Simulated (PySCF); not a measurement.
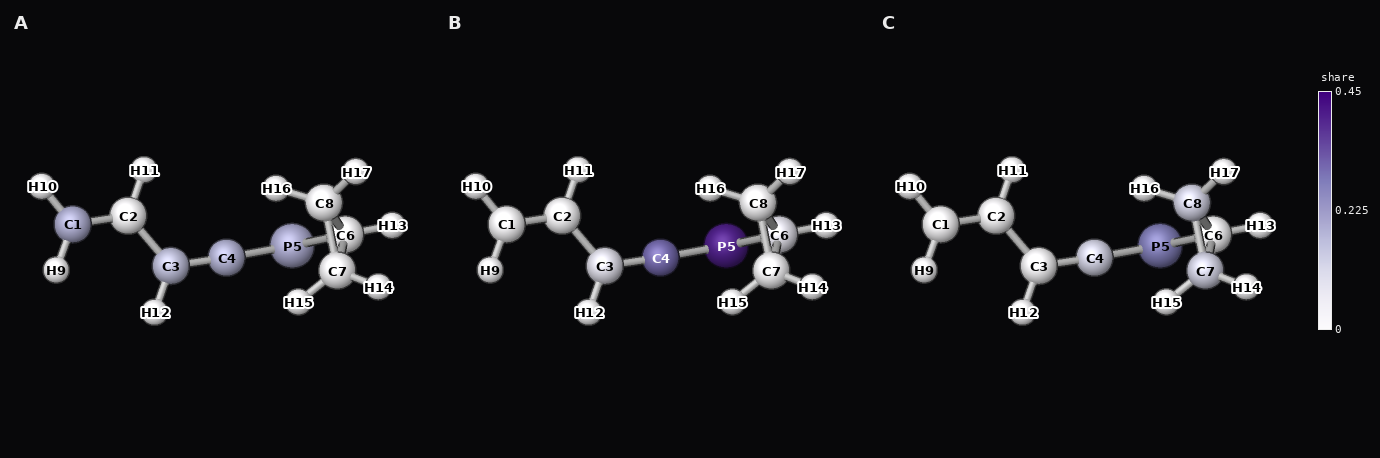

Each panel colours the atoms by their Löwdin share in one orbital (up to four of the largest shares; other atoms are shown as zero). The computed structure is the end point of a GFN2-xTB optimisation. No frequency run is at hand to confirm it as a minimum. Computed with B3LYP/def2-SVPD (PySCF 2.14.0).

Question: The panels show the HOMO−2, HOMO, LUMO, in some order. Which is which?

Answer: A: HOMO, −6.47 eV; P5 0.19, C1 0.19, C4 0.18, C3 0.15
B: LUMO, −1.46 eV; P5 0.40, C4 0.30, C3 0.08, C6 0.07
C: HOMO−2, −7.86 eV; P5 0.27, C7 0.12, C4 0.12, C8 0.12

The geometry is semi-empirical. Around P such bond lengths and angles can be off by a tenth of an ångström or more and by several degrees, and values that hang on the shape move with them.

Time and hardware: the TDDFT B3LYP/def2-SVPD run behind this (17 atoms in its input) took 44 s on one thread of Arm Neoverse V2, with a peak memory of 0.94 GiB. The host was shared, so the time is rough.
